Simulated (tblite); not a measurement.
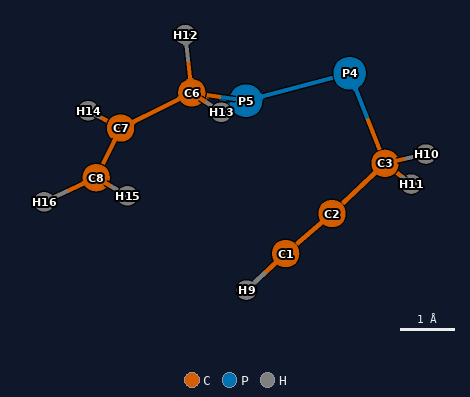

Fig. 1: The input geometry (ball-and-stick view, seen at a tilt; atoms are numbered from 1 in the order of the input). Bond lengths as drawn: C–C 1.20 to 1.48 Å, C–H 1.05 to 1.09 Å, C–P 1.89 to 1.90 Å and P–P 2.12 Å.

## Run report: C₆H₈P₂, saddle-point search

C₆H₈P₂, computed with GFN2-xTB saddle search (eigenvector following) and harmonic vibrations, gas phase (tblite 0.8.0).

The input:
```
{"job": {"xc": "GFN2-xTB", "basis": "xTB", "kind": "saddle"}, "charge": 0, "multiplicity": 1}
C      1.825135    -0.249115     1.045756
C      2.111678    -0.017365    -0.094995
C      2.389523     0.250582    -1.478238
P      0.877898     0.397878    -2.619780
P     -0.525640    -0.867094    -1.664470
C     -1.304406     0.336532    -0.431567
C     -2.069637    -0.364126     0.628474
C     -1.874554    -0.199903     1.924504
H      1.610246    -0.458290     2.051000
H      3.002202     1.149558    -1.583936
H      2.922721    -0.594823    -1.923649
H     -1.985528     0.891420    -1.084540
H     -0.570447     1.026378    -0.005225
H     -2.825414    -1.052178     0.274194
H     -1.129538     0.480509     2.302053
H     -2.454241    -0.729964     2.660421
```

The first line tells a small driver script what to run in tblite; the rest is the geometry in Å.

Launched with:
```bash
OMP_NUM_THREADS=1 python <driver script> task.json out
```

Log:
```
step      E/eV     max force
  0    -592.78082   0.8230
  1    -592.91125   0.7981
  2    -592.95069   0.6913
  3    -593.03576   0.6282
  4    -593.15233   0.5410
  5    -593.27622   0.4172
  6    -593.37248   0.3916
  7    -593.46036   0.3994
  8    -593.54229   0.3291
  9    -593.59535   0.4586
 10    -593.63146   0.6893
 11    -593.68776   0.4136
 12    -593.72934   0.2853
 13    -593.76416   0.2408
 14    -593.79152   0.2093
 15    -593.77982   0.3907
 16    -593.80127   0.1522
 17    -593.81177   0.1414
 18    -593.82247   0.1447
 19    -593.82941   0.1111
 20    -593.83781   0.1918
 21    -593.83515   0.0758
 22    -593.84260   0.0784
 23    -593.85163   0.0761
 24    -593.86147   0.1222
 25    -593.87438   0.1184
 26    -593.88320   0.0678
 27    -593.89117   0.1292
 28    -593.88725   0.0343
 29    -593.89164   0.0482
 30    -593.89555   0.0543
 31    -593.89974   0.0297
 32    -593.90392   0.0589
 33    -593.90135   0.0260
 34    -593.90354   0.0267
 35    -593.90560   0.0278
 36    -593.90764   0.0199
 37    -593.90982   0.0286
 38    -593.91160   0.0290
 39    -593.91303   0.0323
 40    -593.91418   0.0312
 41    -593.91545   0.0414
 42    -593.91586   0.0729
 43    -593.91502   0.0564
 44    -593.91384   0.1680
 45    -593.91532   0.0438
 46    -593.91475   0.0114
 47    -593.91402   0.0444
 48    -593.91457   0.0086
 49    -593.91419   0.0108
 50    -593.91391   0.0099
 51    -593.91369   0.0099
 52    -593.91364   0.0149
 53    -593.91366   0.0014
lowest wavenumbers (cm-1): -32.3 40.0 70.7 114.2 157.7 209.6
```

Trajectory as extended XYZ (Å, eV, eV/Å), 7 of the 12 frames kept, from step=0 to step=53:
```
16
Properties=species:S:1:pos:R:3:forces:R:3 step=0 energy=-592.78082
C     1.8251   -0.2491    1.0458   -0.0110  -0.0140   0.0080
C     2.1117   -0.0174   -0.0950    0.0130   0.0210  -0.0010
C     2.3895    0.2506   -1.4782   -0.2260   0.5090   0.3660
P     0.8779    0.3979   -2.6198    0.3380  -0.6690  -0.3400
P    -0.5256   -0.8671   -1.6645   -0.5850   0.2910  -0.4820
C    -1.3044    0.3365   -0.4316    0.4460  -0.1540   0.4620
C    -2.0696   -0.3641    0.6285   -0.0140  -0.0110   0.0040
C    -1.8746   -0.1999    1.9245    0.0160   0.0020   0.0130
H     1.6102   -0.4583    2.0510   -0.0060   0.0040  -0.0120
H     3.0022    1.1496   -1.5839    0.0030  -0.0040   0.0180
H     2.9227   -0.5948   -1.9236    0.0130   0.0110  -0.0110
H    -1.9855    0.8914   -1.0845   -0.0050   0.0070   0.0020
H    -0.5704    1.0264   -0.0052    0.0070   0.0140  -0.0110
H    -2.8254   -1.0522    0.2742   -0.0130  -0.0150  -0.0160
H    -1.1295    0.4805    2.3021    0.0220   0.0200   0.0010
H    -2.4542   -0.7300    2.6604    0.0030  -0.0090  -0.0010
16
Properties=species:S:1:pos:R:3:forces:R:3 step=9 energy=-593.59535
C     1.7783   -0.1487    1.0617   -0.0010   0.0010   0.0130
C     2.0540    0.0783   -0.0820   -0.0520  -0.0300   0.0110
C     2.3810    0.2498   -1.4657    0.2380  -0.0320  -0.2610
P     1.0275   -0.1983   -2.7451   -0.1660  -0.2010   0.3280
P    -0.8470   -0.5768   -2.0041    0.2580   0.1320  -0.1310
C    -1.2594    0.3361   -0.4023    0.0100   0.2220  -0.0770
C    -2.0513   -0.4052    0.6202    0.0220   0.0200   0.0550
C    -1.8477   -0.2728    1.9206    0.0350   0.0050  -0.1040
H     1.5317   -0.3295    2.0637    0.0190   0.0110   0.0470
H     2.8112    1.2502   -1.6623   -0.3180  -0.3300   0.0180
H     3.1519   -0.5054   -1.7353   -0.1890   0.3530   0.1160
H    -1.9350    1.1027   -0.8250    0.1400   0.0180   0.1300
H    -0.3972    0.8375    0.0477   -0.0870  -0.1040  -0.0840
H    -2.8743   -1.0082    0.2495    0.1310   0.0470   0.0050
H    -1.0422    0.3355    2.3068   -0.0900  -0.0440  -0.0410
H    -2.4815   -0.7452    2.6518    0.0520  -0.0660  -0.0240
16
Properties=species:S:1:pos:R:3:forces:R:3 step=19 energy=-593.82941
C     1.7236   -0.3836    1.1597    0.0090  -0.0010  -0.0440
C     1.9194   -0.1103    0.0092    0.0020  -0.0090   0.0330
C     2.1644    0.1874   -1.3774    0.0520   0.0260   0.0070
P     0.9940   -0.6555   -2.6143    0.0070  -0.0110   0.0290
P    -0.9581   -0.4557   -2.0922    0.0150  -0.0100  -0.0060
C    -1.1811    0.5111   -0.4968   -0.0120   0.0030  -0.0110
C    -1.8256   -0.3619    0.5355   -0.0210  -0.0050   0.0730
C    -1.7354   -0.1612    1.8380    0.0300   0.0170  -0.0820
H     1.5440   -0.6022    2.1696    0.0110  -0.0170  -0.0190
H     2.1401    1.2701   -1.5587   -0.0440  -0.0900   0.0350
H     3.1625   -0.1805   -1.6490   -0.0800   0.0710   0.0300
H    -1.8734    1.3233   -0.7523    0.0010  -0.0030  -0.0180
H    -0.2605    0.9555   -0.1181   -0.0070   0.0030  -0.0130
H    -2.4098   -1.1928    0.1504    0.0260   0.0850   0.0450
H    -1.1704    0.6610    2.2528   -0.0150  -0.0730  -0.0550
H    -2.2338   -0.8047    2.5434    0.0240   0.0120  -0.0030
16
Properties=species:S:1:pos:R:3:forces:R:3 step=28 energy=-593.88725
C     1.7250   -0.5684    1.1906    0.0070   0.0030  -0.0250
C     1.8980   -0.1752    0.0722   -0.0020  -0.0090   0.0330
C     2.0776    0.2558   -1.2895    0.0020   0.0090   0.0070
P     1.0574   -0.7628   -2.5244    0.0060  -0.0020   0.0130
P    -0.9197   -0.5944   -2.0893    0.0060  -0.0090   0.0060
C    -1.1923    0.5025   -0.5857   -0.0060   0.0020  -0.0030
C    -1.8224   -0.2985    0.5087   -0.0040   0.0100   0.0040
C    -1.6140   -0.0893    1.7948    0.0100  -0.0020  -0.0130
H     1.5845   -0.8916    2.1780    0.0070  -0.0080  -0.0070
H     1.8308    1.3166   -1.4037   -0.0140  -0.0140   0.0100
H     3.1223    0.1124   -1.5824   -0.0200   0.0200   0.0120
H    -1.9042    1.2680   -0.9197    0.0030  -0.0120  -0.0110
H    -0.2905    1.0014   -0.2304   -0.0140  -0.0020  -0.0110
H    -2.4941   -1.0847    0.1856   -0.0190   0.0250   0.0030
H    -0.9573    0.6907    2.1445    0.0240  -0.0200  -0.0110
H    -2.1010   -0.6823    2.5506    0.0130   0.0090  -0.0070
16
Properties=species:S:1:pos:R:3:forces:R:3 step=33 energy=-593.90135
C     1.6823   -0.6681    1.1974    0.0070   0.0010  -0.0030
C     1.8651   -0.2074    0.1070    0.0010  -0.0020   0.0120
C     2.0433    0.2863   -1.2335   -0.0020   0.0020   0.0050
P     1.0903   -0.7649   -2.4930    0.0010  -0.0040   0.0080
P    -0.8994   -0.6402   -2.0991    0.0030  -0.0060   0.0030
C    -1.2201    0.4987   -0.6354   -0.0040   0.0030  -0.0020
C    -1.7979   -0.2781    0.5022   -0.0040   0.0080   0.0070
C    -1.5195   -0.0459    1.7711    0.0050  -0.0050  -0.0140
H     1.5374   -1.0465    2.1642    0.0100  -0.0020   0.0020
H     1.7372    1.3338   -1.3158   -0.0090  -0.0020   0.0050
H     3.0974    0.2124   -1.5154   -0.0050   0.0090   0.0050
H    -1.9741    1.2083   -0.9984    0.0010  -0.0050  -0.0080
H    -0.3438    1.0601   -0.3120   -0.0080  -0.0010  -0.0060
H    -2.4917   -1.0632    0.2280   -0.0170   0.0180   0.0010
H    -0.8371    0.7336    2.0687    0.0180  -0.0170  -0.0080
H    -1.9693   -0.6190    2.5641    0.0060   0.0010  -0.0050
16
Properties=species:S:1:pos:R:3:forces:R:3 step=43 energy=-593.91502
C     1.8871   -0.9107    1.3343    0.0070   0.0270  -0.0490
C     1.9191   -0.3357    0.2835   -0.0040  -0.0150   0.0360
C     1.9265    0.2961   -1.0119    0.0060   0.0110   0.0210
P     1.1046   -0.8407   -2.2858   -0.0290   0.0050   0.0050
P    -0.9182   -0.6781   -2.1489    0.0310   0.0020   0.0020
C    -1.4009    0.5679   -0.8161    0.0070   0.0170   0.0110
C    -1.8371   -0.1566    0.4112    0.0110   0.0200  -0.0020
C    -1.3040    0.0175    1.6063   -0.0170  -0.0170  -0.0040
H     1.8743   -1.3849    2.2702    0.0000   0.0150  -0.0270
H     1.4373    1.2747   -0.9748    0.0170  -0.0350   0.0000
H     2.9592    0.4366   -1.3465   -0.0280  -0.0020   0.0120
H    -2.2501    1.1149   -1.2410    0.0230  -0.0120   0.0130
H    -0.6049    1.2788   -0.5878   -0.0210  -0.0230  -0.0070
H    -2.6427   -0.8639    0.2670   -0.0240  -0.0170  -0.0060
H    -0.4985    0.7117    1.7731    0.0250   0.0190   0.0080
H    -1.6516   -0.5278    2.4672   -0.0030   0.0030  -0.0140
16
Properties=species:S:1:pos:R:3:forces:R:3 step=53 energy=-593.91366
C     1.9391   -1.0382    1.3633    0.0000   0.0000   0.0000
C     1.9175   -0.4107    0.3436    0.0000   0.0000   0.0000
C     1.8680    0.2890   -0.9146    0.0000   0.0000   0.0000
P     1.1028   -0.8331   -2.2341    0.0000   0.0000   0.0000
P    -0.9223   -0.6579   -2.1995    0.0000   0.0000   0.0000
C    -1.4613    0.5823   -0.8815    0.0010   0.0000   0.0000
C    -1.7981   -0.1330    0.3808    0.0000   0.0000   0.0000
C    -1.2228    0.0995    1.5460    0.0000   0.0000   0.0010
H     1.9698   -1.5574    2.2736    0.0000   0.0000   0.0000
H     1.3193    1.2290   -0.8144    0.0000   0.0000   0.0000
H     2.8848    0.5121   -1.2503    0.0000   0.0000   0.0000
H    -2.3617    1.0502   -1.2916   -0.0010   0.0000   0.0000
H    -0.7154    1.3593   -0.7076    0.0010   0.0010   0.0000
H    -2.5669   -0.8896    0.2893   -0.0010  -0.0010   0.0000
H    -0.4526    0.8432    1.6651    0.0010   0.0010   0.0000
H    -1.5002   -0.4446    2.4320    0.0000  -0.0010   0.0010
```

Key numbers:

- outcome: converged
- total energy: −593.9137 eV
- point group: C1
- hardware: 1 CPU thread, shared host
- wall time: 31 s
- peak memory: 0.2 GiB

Hardware: one thread of AMD EPYC. The machine was shared with other jobs.
